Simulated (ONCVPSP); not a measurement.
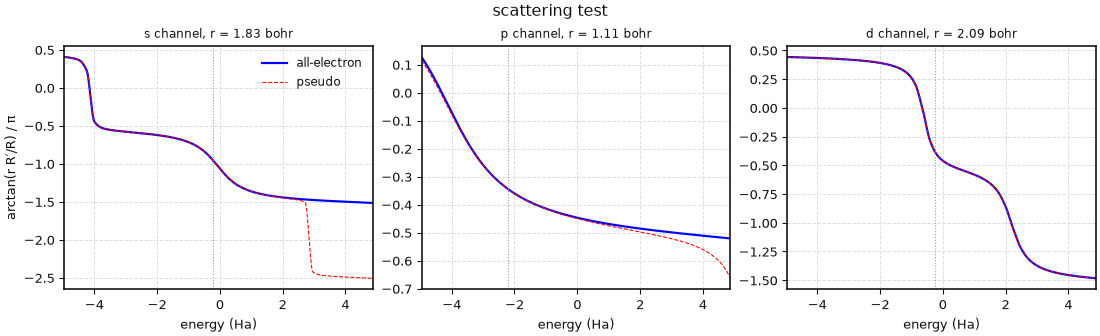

Unwrapped phase arctan(r R′/R) in units of π against energy, all-electron (solid) and pseudo (dashed); the pseudo phase is matched to the all-electron one at the reference energy. Here R(r) is the radial function. A near-vertical step is a level narrower than the spacing of the points behind the curves. The dotted line marks the reference energy of the channel. Not drawn: f: not judged.

- Range over which the phases agree within 0.05 rad: s: up to about 2.5 Ha; p: up to about 2.4 Ha; d: over the whole range drawn.
- Ghost states: Going away from the reference energies, the phases part by more than π/2 in: s at about 2.8 Ha (above its reference energy, pseudo phase lower, at the flagged ghost). Such a step is either a state that only one of the two atoms has or an ordinary level shifted in energy. The separate test gives: no bound ghost flagged; GHOST(+) flagged for s at 75.6 eV.

Au: pseudopotential generation

- system: gold (Au, Z = 79), core [Kr] 4d10 4f14, reference valence 5s2 5p6 5d10 6s1, valence charge 19.
- method: ONCV potential, LDA (Perdew-Zunger), scalar-relativistic, made with ONCVPSP 4.0.1

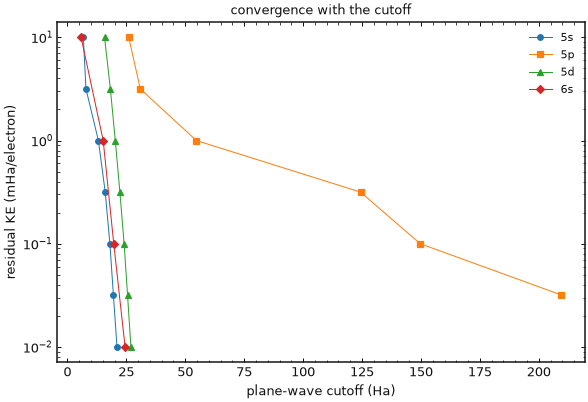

Residual kinetic energy of the pseudo-waves (the first of each channel, and further valence shells) beyond the plane-wave cutoff, as the generator prints it.

- Hardest wave at 1 mHa per electron: 5p, with rc = 1.10 bohr and qcut = 8 1/bohr. The optimisation minimises, but can't always remove, the kinetic energy above qcut²/2 = 32.0 Ha, and a larger rc would as a rule soften the wave at some cost in transferability.
- Cutoffs for the occupied states: 55 Ha for 1 mHa and 150 Ha for 0.1 mHa per electron. The first is set by 5p.
- Cutoffs for 1 mHa per electron: 5p: 55 Ha; 5d: 20 Ha; 6s: 15 Ha; 5s: 13 Ha.

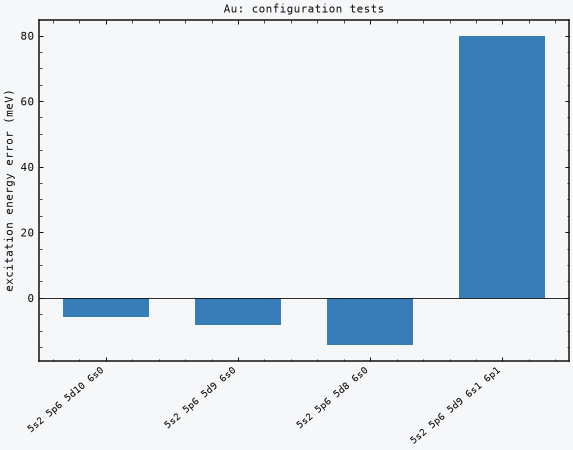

Errors, all-electron minus pseudo, of the energies of valence configurations relative to the unpolarised reference 5s2 5p6 5d10 6s1.

- Worst configuration: 5s2 5p6 5d9 6s1 6p1 (neutral): the error is +80 meV on an all-electron energy of +7.52 eV relative to the reference, or 1.1 %.
- Configurations within 10 meV and within 50 meV: 2 and 3 of 4.
- Errors in meV: 5s2 5p6 5d10 6s0: -5.9; 5s2 5p6 5d9 6s0: -8.4; 5s2 5p6 5d8 6s0: -14; 5s2 5p6 5d9 6s1 6p1: +80.

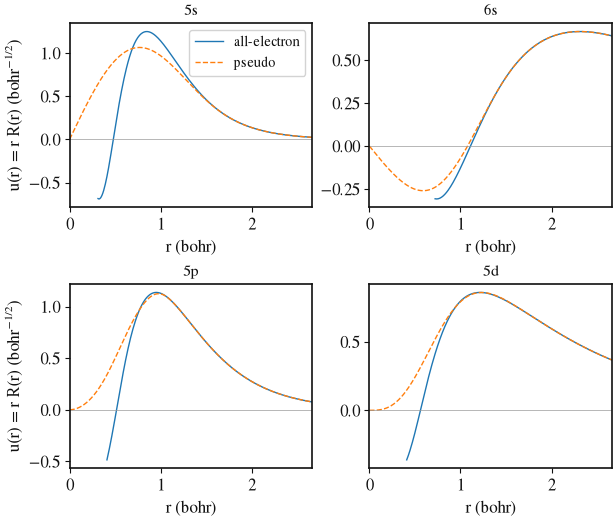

Partial waves u(r) = r R(r), all-electron (solid) and pseudo (dashed). The innermost oscillations of some all-electron curves aren't drawn. Reference configuration 5s2 5p6 5d10 6s1.

- Matching radii: 5s at 1.80 bohr; 6s at 1.80 bohr; 5p at 1.10 bohr; 5d at 2.05 bohr. The curves merge smoothly, so the plot gives these only roughly.
- Nodes of the pseudo-waves: 5s has no node; 6s has a node at about 1.1 bohr; 5p has no node; 5d has no node. A node in 6s is expected, since a lower shell of the same l is also in the valence and the two must stay orthogonal.
- Cutoffs needed: 55 Ha (loose) and 150 Ha (tight), as the cutoffs at which the residual kinetic energy of the hardest occupied pseudo-wave falls to 1 and 0.1 mHa per electron.

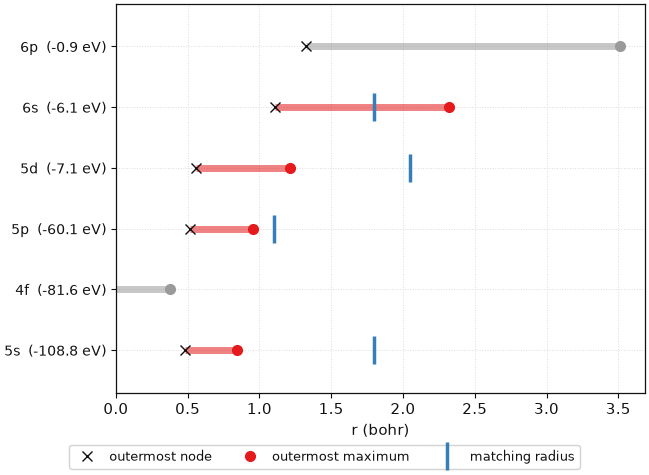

Outer shells of the all-electron reference atom: each bar runs from the outermost node (or the nucleus) to the outermost maximum of u(r); the tick is the radius chosen for the pseudo-wave. Shells without a tick have no pseudo-wave of their own. Levels, nodes and maxima are from ld1.x, scalar-relativistic.

- Radii against the shells: 5s: 1.80 bohr, outside the maximum; 5p: 1.10 bohr, outside the maximum; 5d: 2.05 bohr, outside the maximum; 6s: 1.80 bohr, between node and maximum.

Input and output of the run follow.

**The input**
```
# ATOM AND REFERENCE CONFIGURATION
# atsym  z   nc   nv     iexc    psfile
  Au 79.00   10    4        3      upf
#
#   n    l    f
    1    0    2.00
    2    0    2.00
    2    1    6.00
    3    0    2.00
    3    1    6.00
    3    2   10.00
    4    0    2.00
    4    1    6.00
    4    2   10.00
    4    3   14.00
    5    0    2.00
    5    1    6.00
    5    2   10.00
    6    0    1.00
#
# PSEUDOPOTENTIAL AND OPTIMIZATION
# lmax
    2
#
#   l,   rc,      ep,       ncon, nbas, qcut
    0    1.80    0.00    4    8    6.80
    1    1.10    0.00    3    7    8.00
    2    2.05    0.00    5    9    7.90
#
# LOCAL POTENTIAL
# lloc, lpopt,  rc(5),   dvloc0
    4    5    1.05    1.00
#
# VANDERBILT-KLEINMAN-BYLANDER PROJECTORs
# l, nproj, debl
    0    2    3.50
    1    1    3.70
    2    2    1.10
#
# MODEL CORE CHARGE
# icmod, fcfact, rcfact
    3    2.25    1.20
#
# LOG DERIVATIVE ANALYSIS
# epsh1, epsh2, depsh
   -5.00    5.00    0.04
#
# OUTPUT GRID
# rlmax, drl
    6.00    0.01
#
# TEST CONFIGURATIONS
# ncnf
    4
# nvcnf
#   n    l    f
    4
    5    0    2.00
    5    1    6.00
    5    2   10.00
    6    0    0.00
#
    4
    5    0    2.00
    5    1    6.00
    5    2    9.00
    6    0    0.00
#
    4
    5    0    2.00
    5    1    6.00
    5    2    8.00
    6    0    0.00
#
    5
    5    0    2.00
    5    1    6.00
    5    2    9.00
    6    0    1.00
    6    1    1.00
#
```

Launched with:
```bash
oncvpsp.x < Au.dat > Au.out
```

**The program's output (extracts)**
```
ONCVPSP  (Optimized Norm-Conservinng Vanderbilt PSeudopotential)
scalar-relativistic version 4.0.1

#   n    l    f        energy (Ha)
    1    0    2.00    -2.9665404E+03
    2    0    2.00    -5.2345867E+02
    2    1    6.00    -4.5265669E+02
    3    0    2.00    -1.2353758E+02
    3    1    6.00    -1.0300709E+02
    3    2   10.00    -8.1054105E+01
    4    0    2.00    -2.6789819E+01
    4    1    6.00    -2.0056563E+01
    4    2   10.00    -1.1975832E+01
    4    3   14.00    -2.9984956E+00
    5    0    2.00    -3.9975930E+00
    5    1    6.00    -2.2072168E+00
    5    2   10.00    -2.6154473E-01
    6    0    1.00    -2.2381113E-01

Reference configufation results
  iterations    29
  all-electron total energy (Ha)   -1.90013717D+04

Begin loop to  construct optimized pseudo wave functions
and semi-local pseudopoentials for all angular momenta

Calculating optimized projector #   1

 for l=   0

    Fraction of norm inside rc  0.990446
    Optimizing pswf for qcut=   6.79 a_B^-1,  ecut=  23.05 Ha
    Residual kinetic energy error=  2.34D-06 Ha

    Energy error per electron        Cutoff
         Ha          eV             Ha
         0.01000     0.27211        6.77
         0.00100     0.02721       13.15
         0.00010     0.00272       18.03
         0.00001     0.00027       21.04

Calculating optimized projector #   2

 for l=   0

    Fraction of norm inside rc  0.137967
    Optimizing pswf for qcut=   6.79 a_B^-1,  ecut=  23.05 Ha
    Residual kinetic energy error=  1.44D-05 Ha

    Energy error per electron        Cutoff
         Ha          eV             Ha
         0.01000     0.27211        5.82
         0.00100     0.02721       15.19
         0.00010     0.00272       19.67
         0.00001     0.00027       24.47

Calculating optimized projector #   1

 for l=   1

    Fraction of norm inside rc  0.570805
    Optimizing pswf for qcut=   8.00 a_B^-1,  ecut=  31.96 Ha
    Residual kinetic energy error=  2.51D-03 Ha

    Energy error per electron        Cutoff
         Ha          eV             Ha
         0.01000     0.27211       26.02
         0.00100     0.02721       54.70
         0.00010     0.00272      149.67

   Wellstate for l =  2  n =  6
     eigenvalue =   0.8385
     asymptotic potential =   1.3385
     half-point radius =  3.5975

Calculating optimized projector #   1

 for l=   2

    Fraction of norm inside rc  0.781554
    Optimizing pswf for qcut=   7.90 a_B^-1,  ecut=  31.23 Ha
    Residual kinetic energy error=  1.67D-07 Ha

    Energy error per electron        Cutoff
         Ha          eV             Ha
         0.01000     0.27211       15.75
         0.00100     0.02721       20.32
         0.00010     0.00272       24.07
         0.00001     0.00027       26.95

Calculating optimized projector #   2

 for l=   2

    Fraction of norm inside rc  0.161761
    Optimizing pswf for qcut=   7.90 a_B^-1,  ecut=  31.23 Ha
    Residual kinetic energy error=  2.92D-07 Ha

    Energy error per electron        Cutoff
         Ha          eV             Ha
         0.01000     0.27211       14.95
         0.00100     0.02721       19.77
         0.00010     0.00272       23.90
         0.00001     0.00027       27.15

Construct Vanderbilt / Kleinmman-Bylander projectors

B matrix Hermiticity error, ll=   0
   1   2    6.5765E-04

  Orthonormal projector coefficients  1.4045E+01  2.3497E+00

B matrix Hermiticity error, ll=   2
   1   2    1.5154E-04

  Orthonormal projector coefficients  6.8777E+00  9.1695E-01

Model core correction analysis
  based on d2Exc/dn_idn_j

d2excae - all-electron derivatives

   -2.665087D-02   -2.333014D-02   -1.220494D-02   -1.697459D-03
   -2.333033D-02   -2.280505D-02   -1.467371D-02   -2.586906D-03
   -1.220517D-02   -1.467345D-02   -1.582243D-02   -9.712735D-03
   -1.697606D-03   -2.586909D-03   -9.711483D-03   -2.325189D-02

d2excps - pseudofunction derivatives with no core correction

   -5.866257D-02   -3.254747D-02   -1.455340D-02   -4.168744D-03
   -3.254923D-02   -3.098480D-02   -1.798560D-02   -3.123350D-03
   -1.455405D-02   -1.798608D-02   -1.728665D-02   -9.881216D-03
   -4.169821D-03   -3.123324D-03   -9.879376D-03   -2.345572D-02

rms 2nd derivative error    9.047155E-03

rmatch, rhocmatch    0.7965   19.1045

Teter function model core charge with specified parameters

d2excps - pseudofunction derivatives with core correction

   -3.970479D-02   -2.732326D-02   -1.311176D-02   -2.743678D-03
   -2.732340D-02   -2.828989D-02   -1.708744D-02   -2.798712D-03
   -1.311201D-02   -1.708785D-02   -1.696265D-02   -9.800431D-03
   -2.743746D-03   -2.798670D-03   -9.798593D-03   -2.334452D-02

rms 2nd derivative error    3.947156E-03

Pseudoatom total energy -137.467764

Diagnostic tests using Vanderbilt-Kleinman-Bylander pseudopotentials
  1 or more projectors used as specified by nproj input data

   l    rcore       rmatch      e in        delta e   norm test  slope test

   0   1.8076004   1.8624830  -3.9975930   0.0000031   1.0002909   1.0002578
   0   1.8076004   1.8624830  -0.2238111   0.0000013   1.0000361   1.0000279

   1   1.1001959   1.1336002  -2.2072168   0.0001563   0.9999987   1.0002244

   2   2.0618544   2.1244568  -0.2615447   0.0000017   1.0000989   1.0001122
   2   2.0618544   2.1244568   0.8384553   0.0000144   1.0002651   1.0002651

 Testing for bound ghosts
   n   l    E NL Schr. Eq   E Basis Diag.   E Cutoff

   1   0       -3.997590       -3.997589     81.44
   2   0       -0.223810       -0.202780     81.44

   2   1       -2.207060       -2.206186    127.22

   3   2       -0.261543       -0.261046    104.37

 Testing for highly-localized positive-energy ghosts
       l    <radius>/rc     E Basis Diag.   E Cutoff

       0        0.455748        2.779249     81.44  WARNING - GHOST(+)

Test configuration 0

   n   l     f        eae           eps        diff
   1   0  2.0000-2966.54040975
   2   0  2.0000 -523.45867087
   2   1  6.0000 -452.65668964
   3   0  2.0000 -123.53758367
   3   1  6.0000 -103.00708855
   3   2 10.0000  -81.05410526
   4   0  2.0000  -26.78981932
   4   1  6.0000  -20.05656294
   4   2 10.0000  -11.97583221
   4   3 14.0000   -2.99849556
   5   0  2.0000   -3.99759300   -3.99758994    3.06D-06
   5   1  6.0000   -2.20721679   -2.20706047    1.56D-04
   5   2 10.0000   -0.26154473   -0.26154299    1.73D-06
   6   0  1.0000   -0.22381113   -0.22380979    1.34D-06

    Total energies and differences
      AE_ref= -1.90013717D+04  AE_tst= -1.90013717D+04  dif=  0.00D+00
      PS_ref= -1.37467764D+02  PS_tst= -1.37467764D+02  dif= -8.53D-14
      PSP excitation error=  8.53D-14

Test configuration 1

   n   l     f        eae           eps        diff
   1   0  2.0000-2966.85533361
   2   0  2.0000 -523.77071946
   2   1  6.0000 -452.96881001
   3   0  2.0000 -123.85042650
   3   1  6.0000 -103.31993427
   3   2 10.0000  -81.36666109
   4   0  2.0000  -27.10313933
   4   1  6.0000  -20.36989216
   4   2 10.0000  -12.28909690
   4   3 14.0000   -3.31187214
   5   0  2.0000   -4.31248746   -4.31490332   -2.42D-03
   5   1  6.0000   -2.52368121   -2.52398011   -2.99D-04
   5   2 10.0000   -0.57402831   -0.57400725    2.11D-05

    Total energies and differences
      AE_ref= -1.90013717D+04  AE_tst= -1.90010125D+04  dif=  3.59D-01
      PS_ref= -1.37467764D+02  PS_tst= -1.37108344D+02  dif=  3.59D-01
      PSP excitation error= -2.15D-04

Test configuration 2

   n   l     f        eae           eps        diff
   1   0  2.0000-2967.34306174
   2   0  2.0000 -524.25979550
   2   1  6.0000 -453.45784256
   3   0  2.0000 -124.33839062
   3   1  6.0000 -103.80789220
   3   2 10.0000  -81.85487544
   4   0  2.0000  -27.59053290
   4   1  6.0000  -20.85724153
   4   2 10.0000  -12.77642350
   4   3 14.0000   -3.79878704
   5   0  2.0000   -4.79434899   -4.79682873   -2.48D-03
   5   1  6.0000   -2.99922131   -2.99948546   -2.64D-04
   5   2  9.0000   -1.01526059   -1.01522050    4.01D-05

    Total energies and differences
      AE_ref= -1.90013717D+04  AE_tst= -1.90002223D+04  dif=  1.15D+00
      PS_ref= -1.37467764D+02  PS_tst= -1.36318111D+02  dif=  1.15D+00
      PSP excitation error= -3.10D-04

Test configuration 3

   n   l     f        eae           eps        diff
   1   0  2.0000-2967.89357915
   2   0  2.0000 -524.81209096
   2   1  6.0000 -454.01012401
   3   0  2.0000 -124.88810369
   3   1  6.0000 -104.35759648
   3   2 10.0000  -82.40508686
   4   0  2.0000  -28.13865362
   4   1  6.0000  -21.40521276
   4   2 10.0000  -13.32426670
   4   3 14.0000   -4.34576778
   5   0  2.0000   -5.33170839   -5.33478787   -3.08D-03
   5   1  6.0000   -3.52716425   -3.52736710   -2.03D-04
   5   2  8.0000   -1.50366581   -1.50354319    1.23D-04

    Total energies and differences
      AE_ref= -1.90013717D+04  AE_tst= -1.89989667D+04  dif=  2.40D+00
      PS_ref= -1.37467764D+02  PS_tst= -1.35062269D+02  dif=  2.41D+00
      PSP excitation error= -5.31D-04

Test configuration 4

   n   l     f        eae           eps        diff
   1   0  2.0000-2966.72523839
   2   0  2.0000 -523.64649252
   2   1  6.0000 -452.84435955
   3   0  2.0000 -123.72460833
   3   1  6.0000 -103.19409776
   3   2 10.0000  -81.24143380
   4   0  2.0000  -26.97646316
   4   1  6.0000  -20.24319378
   4   2 10.0000  -12.16251418
   4   3 14.0000   -3.18489724
   5   0  2.0000   -4.18010660   -4.17553609    4.57D-03
   5   1  6.0000   -2.38417090   -2.38050996    3.66D-03
   5   2  9.0000   -0.40992341   -0.40698541    2.94D-03
   6   0  1.0000   -0.30990070   -0.30768368    2.22D-03
   6   1  1.0000   -0.08415754   -0.08555604   -1.40D-03

    Total energies and differences
      AE_ref= -1.90013717D+04  AE_tst= -1.90010954D+04  dif=  2.76D-01
      PS_ref= -1.37467764D+02  PS_tst= -1.37194428D+02  dif=  2.73D-01
      PSP excitation error=  2.94D-03
```

**Summary**

- outcome: generated, with a spurious state above the valence levels
- cutoffs needed: 55 Ha and 150 Ha (the cutoffs at which the residual kinetic energy of the hardest occupied pseudo-wave falls to 1 and 0.1 mHa per electron)
- ghost test: no bound ghost flagged; GHOST(+) flagged for s at 75.6 eV
- largest excitation error: +80 meV (all-electron minus pseudo) for 5s2 5p6 5d9 6s1 6p1, out of 4 test configurations
- rms error of d²Exc/dni dnj: 9.05 mHa without and 3.95 mHa with the model core
- clearest signs, in the scattering phases, of states that the all-electron atom lacks: s near 2.8 Ha
- range over which the phases arctan(r R′/R) at the test radius agree within 0.05 rad (a looser test near the poles than one of phase shifts): s: up to about 2.5 Ha; p: up to about 2.4 Ha; d: over the whole range computed; f: not judged, local potential alone
- hardware: 1 CPU thread, shared host
- wall time: 4.5 s

**Notes**

The scattering phases show an s state near 2.8 Ha, 3.0 Ha above the channel's reference energy, that the all-electron atom lacks; it spoils states at that energy.
